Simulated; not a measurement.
**Run report: CH7BFN, geometry relaxation (part 2 of 2)**

The same run, continued: CH7BFN; RHF/def2-SVP. The input holds or restrains some coordinates. It belongs to a series of runs on one base structure; here: pulled along the bonds that form and break, towards end B.

Geometry of the input (Å):
```
B  0.0000  0.0000  0.0000
H  0.0000  0.0000  1.5400
F  1.1431  0.0000  -0.6600
H  -1.0305  0.0000  -0.5950
N  0.0829  1.7537  0.5833
H  0.4765  1.9752  1.5423
C  -0.3970  2.8399  -0.2830
H  -0.6674  2.4284  -1.2779
H  -1.2899  3.3132  0.1762
H  0.4035  3.5996  -0.4026
H  0.0424  0.8968  1.5631
```

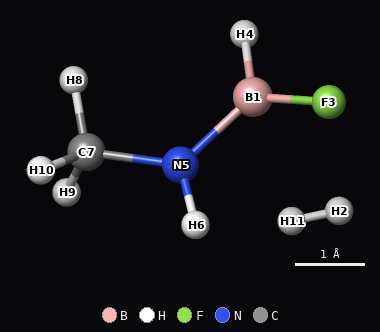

Fig. 1: The geometry at step 9 of the log (ball-and-stick view, seen at a tilt; atoms are numbered from 1 in the order of the input).

Trajectory as extended XYZ, continued
```
11
Properties=species:S:1:pos:R:3:forces:R:3 step=3 energy=-5994.52802
B     0.0184    0.3038   -0.2167    0.7902   6.2285   0.6757
H     0.0025   -0.0568    1.8613    0.1047  -4.0802   0.9041
F     1.1756   -0.0572   -0.6815    0.0006  -1.7146   0.0720
H    -1.0506   -0.0351   -0.5983    0.0302  -0.9405   0.1588
N     0.1316    1.8094    0.3905    1.4276  -4.4300   3.9734
H     0.4547    1.9846    1.4337   -0.8836  -0.0490  -4.1748
C    -0.4006    2.8692   -0.3000   -0.4297   1.1579  -1.0301
H    -0.6689    2.4429   -1.2754   -0.2139   0.8744  -0.1725
H    -1.2892    3.3179    0.1676   -0.0049   0.1878  -0.2600
H     0.3923    3.6108   -0.4148   -0.4515   0.6536  -0.5309
H    -0.0022    0.6173    1.8201   -0.3696   2.1121   0.3843
11
Properties=species:S:1:pos:R:3:forces:R:3 step=4 energy=-5995.83619
B     0.0357    0.4536   -0.2899    0.7819   2.6911   1.0638
H     0.0004   -0.1553    1.9650    0.1602  -3.4586   0.3370
F     1.1756   -0.0926   -0.6689   -0.5582  -0.7033   0.1501
H    -1.0382   -0.0415   -0.5871    0.6452   0.1151  -0.0173
N     0.1781    1.8250    0.3606   -0.3213  -3.9256  -0.9775
H     0.4287    1.9722    1.2939    0.6165   0.2110   0.6571
C    -0.4009    2.8864   -0.3139   -0.4117   1.0859  -0.8801
H    -0.6785    2.4739   -1.2882   -0.2488   0.8362  -0.2483
H    -1.2904    3.3246    0.1613    0.0518   0.0489  -0.1234
H     0.3766    3.6391   -0.4348   -0.4195   0.6764  -0.5088
H    -0.0236    0.5215    1.9885   -0.2961   2.4230   0.5475
11
Properties=species:S:1:pos:R:3:forces:R:3 step=5 energy=-5996.14646
B     0.0706    0.4917   -0.2876   -0.0629   1.9991   0.6718
H     0.0153   -0.2966    2.0321    0.2374  -1.4832   0.1449
F     1.1169   -0.1814   -0.6154    1.5139  -1.1848   0.0911
H    -0.9414    0.0173   -0.6114   -1.0544  -0.2025  -0.3837
N     0.2048    1.8156    0.2967    1.1763  -0.0408   3.8956
H     0.5616    2.0068    1.3558   -1.0989  -0.7397  -4.6963
C    -0.4187    2.9131   -0.3669   -0.2487   0.6545  -0.1171
H    -0.7506    2.5849   -1.3567   -0.0349   0.1303   0.0781
H    -1.2929    3.3352    0.1489    0.0943  -0.0815  -0.0017
H     0.3046    3.7200   -0.5269   -0.1826   0.0636  -0.0704
H    -0.1066    0.4003    2.1178   -0.3394   0.8850   0.3877
11
Properties=species:S:1:pos:R:3:forces:R:3 step=6 energy=-5996.59530
B     0.0709    0.4727   -0.2099    2.1576   1.4620  -0.3123
H     0.0010   -0.3778    2.0422    0.1664  -1.0688   0.2010
F     1.1854   -0.2918   -0.4740   -1.7037   1.0020   1.0427
H    -0.9560    0.0502   -0.6414   -0.1248  -0.0223  -0.0616
N     0.2019    1.8536    0.3335   -1.3126  -2.5586  -2.8747
H     0.6180    2.0494    1.1802    1.2797   0.4890   1.4585
C    -0.4307    2.9502   -0.3573   -0.3032   0.2458  -0.1129
H    -0.7811    2.6274   -1.3430    0.0370  -0.0546   0.1866
H    -1.3009    3.3639    0.1648    0.0563  -0.0074   0.0764
H     0.2662    3.7739   -0.5506   -0.0012  -0.1220   0.1294
H    -0.1111    0.3351    2.0419   -0.2515   0.6350   0.2668
11
Properties=species:S:1:pos:R:3:forces:R:3 step=7 energy=-5996.82288
B     0.0854    0.4821   -0.2513    1.3156   1.5541   1.2134
H     0.0092   -0.3788    1.9881    0.2291  -1.3660   0.2983
F     1.1579   -0.3318   -0.2854   -0.8349   0.6489   0.2390
H    -0.9398    0.0339   -0.6586   -0.0735   0.1802  -0.4792
N     0.1927    1.8544    0.3080   -0.3113  -2.0719  -1.2842
H     0.7042    2.0627    1.1460    0.2752  -0.0620  -0.5275
C    -0.4509    2.9623   -0.3506   -0.2120   0.2335  -0.0721
H    -0.8217    2.6444   -1.3285   -0.0267   0.0107   0.1318
H    -1.3027    3.3769    0.1992    0.0490  -0.0176   0.0716
H     0.2523    3.7783   -0.5468   -0.0312  -0.0521   0.0712
H    -0.1230    0.3224    1.9663   -0.3793   0.9420   0.3376
11
Properties=species:S:1:pos:R:3:forces:R:3 step=8 energy=-5997.01161
B     0.1065    0.4686   -0.2423    0.9394   1.8261   0.7833
H    -0.0239   -0.3583    2.0021    0.2528  -1.3748   0.4306
F     1.1571   -0.3611   -0.1436   -0.6939   0.4858   0.0826
H    -0.8861    0.0617   -0.7855    0.2097   0.1955  -0.1522
N     0.1985    1.8424    0.2859    0.6894  -1.7492  -0.1983
H     0.8667    2.0800    1.0402   -0.8122  -0.4240  -1.4323
C    -0.4811    2.9577   -0.3304   -0.1006   0.1279  -0.0327
H    -0.9030    2.6440   -1.2878   -0.0546   0.0395   0.1300
H    -1.2956    3.3752    0.2735    0.0984  -0.0789   0.0330
H     0.2208    3.7670   -0.5528   -0.0587  -0.0266   0.0355
H    -0.1965    0.3296    1.9273   -0.4697   0.9787   0.3205
11
Properties=species:S:1:pos:R:3:forces:R:3 step=9 energy=-5997.17204
B     0.1734    0.4399   -0.2707    0.8485   2.1124   0.4662
H    -0.1672   -0.2389    2.0067    0.1784  -1.4546   0.5328
F     1.1826   -0.4167   -0.0749   -0.5417   0.4100   0.0830
H    -0.7886    0.0614   -0.8842    0.1478   0.1325   0.0052
N     0.2966    1.8242    0.2042    0.3145  -1.9202  -0.5747
H     1.0103    2.0521    0.9038   -0.6963  -0.2207  -0.9844
C    -0.5003    2.9305   -0.2883    0.0785   0.0455   0.1421
H    -1.0130    2.6456   -1.2109    0.0297  -0.0275   0.1890
H    -1.2591    3.2806    0.4279    0.1844  -0.1157  -0.1041
H     0.1462    3.7777   -0.5355   -0.1087  -0.0025   0.0205
H    -0.3174    0.4502    1.9084   -0.4352   1.0409   0.2244
11
Properties=species:S:1:pos:R:3:forces:R:3 step=10 energy=-5997.28096
B     0.2324    0.4348   -0.2957    0.5945   2.1205   0.8179
H    -0.3520   -0.2129    1.9681   -0.1380  -0.4985   0.4197
F     1.1742   -0.4436    0.0614   -0.3302   0.4112  -0.3184
H    -0.7101    0.0623   -0.9387    0.1635   0.0727  -0.0510
N     0.3661    1.8268    0.1373   -0.2204  -1.9243  -1.1075
H     1.1216    2.0600    0.7643   -0.2976  -0.0244  -0.3319
C    -0.5129    2.9198   -0.2571    0.1278  -0.1507   0.2150
H    -1.1051    2.6294   -1.1328    0.1286   0.0115   0.2552
H    -1.2157    3.2224    0.5438    0.3467  -0.1512  -0.3113
H     0.0813    3.7941   -0.5420   -0.1543  -0.0381   0.0448
H    -0.3162    0.5136    1.8777   -0.2205   0.1714   0.3674
11
Properties=species:S:1:pos:R:3:forces:R:3 step=11 energy=-5997.26323
B     0.2948    0.4183   -0.2981   -0.1096   2.6982   0.2871
H    -0.4708   -0.1266    1.9152   -0.1454  -1.6312   0.5716
F     1.2510   -0.4294    0.0386   -0.0489   0.0752  -0.0371
H    -0.6487    0.0724   -0.9567    0.1920  -0.1681   0.0373
N     0.3787    1.8155    0.1181    1.1052  -2.3454  -0.7365
H     1.1514    2.0996    0.6824    0.2467  -0.2230   0.1329
C    -0.4923    2.8871   -0.2092   -0.6035   0.0436  -0.4641
H    -1.1733    2.5277   -0.9748   -0.2802   0.2604  -0.1076
H    -1.0807    3.2019    0.6503   -0.1754   0.1985   0.1199
H     0.0318    3.7634   -0.6058    0.0223  -0.1397   0.0352
H    -0.4783    0.5768    1.8264   -0.2034   1.2314   0.1613
11
Properties=species:S:1:pos:R:3:forces:R:3 step=12 energy=-5997.30467
B     0.3198    0.4289   -0.2826    0.4680   2.7295   0.1946
H    -0.6567   -0.0753    1.8622   -0.4107  -1.5002   0.6027
F     1.3020   -0.3758    0.0559    0.1988  -0.5689  -0.0079
H    -0.6249    0.0383   -0.9184    0.1859   0.0196   0.1755
N     0.4815    1.8296    0.0865   -0.6775  -1.9786  -1.1131
H     1.2842    2.0991    0.6170    0.0384   0.0101   0.0224
C    -0.5001    2.8543   -0.1751    0.2749   0.1115  -0.0106
H    -1.2466    2.4756   -0.8699   -0.0478  -0.0065   0.0074
H    -1.0171    3.1893    0.7278   -0.0375  -0.0387   0.0692
H    -0.0426    3.7333   -0.6322   -0.0100   0.0468  -0.0445
H    -0.5360    0.6095    1.7151    0.0175   1.1754   0.1044
11
Properties=species:S:1:pos:R:3:forces:R:3 step=13 energy=-5997.30377
B     0.3415    0.4230   -0.2817    0.3376   2.4316   0.2340
H    -0.6825   -0.0781    1.8328   -0.4439  -1.5686   0.5478
F     1.3306   -0.4004    0.0340   -0.0736   0.0838   0.0021
H    -0.5991    0.0016   -0.9021    0.1275   0.1211   0.1102
N     0.4600    1.8325    0.0964    0.1244  -2.3981  -1.0130
H     1.2740    2.1040    0.6122   -0.0221   0.0281  -0.0049
C    -0.4970    2.8685   -0.1719   -0.2172   0.0819  -0.0329
H    -1.2701    2.4915   -0.8413    0.0238  -0.0065  -0.0027
H    -1.0021    3.2183    0.7356    0.0648   0.0186  -0.0109
H    -0.0403    3.7338   -0.6578    0.0231  -0.0027   0.0207
H    -0.5514    0.6119    1.7302    0.0554   1.2108   0.1497
11
Properties=species:S:1:pos:R:3:forces:R:3 step=14 energy=-5997.31055
B     0.3478    0.4317   -0.2806    0.4018   2.6337   0.4965
H    -0.6815   -0.1264    1.8179   -0.4036  -1.5829   0.5166
F     1.3379   -0.3867    0.0309    0.0321  -0.0271   0.0073
H    -0.5809    0.0284   -0.9055   -0.1136  -0.0499  -0.0845
N     0.4444    1.8321    0.1306    0.0292  -2.2154  -1.1059
H     1.2624    2.1148    0.6324    0.0094   0.0178   0.0308
C    -0.5020    2.8746   -0.1717    0.0560   0.0223  -0.1041
H    -1.3022    2.4765   -0.7947   -0.0257  -0.0185   0.0652
H    -0.9536    3.3035    0.7282   -0.0020  -0.0384  -0.0064
H    -0.0369    3.6885   -0.7322    0.0012   0.0571   0.0132
H    -0.5718    0.5697    1.7310    0.0152   1.2013   0.1711
```

Results in brief

- outcome: converged under the restraints of the input
- total energy: −5997.3105 eV
- mean-field energy: −5997.3105 eV
- largest force (length of the vector) at the end, held atoms and coordinates included: 2.710 eV/Å
- hardware: 1 thread of Intel Xeon @ 2.60GHz (Ice Lake), 24 GiB of memory available, shared host
- wall time: 26 s
- peak memory: 0.18 GiB
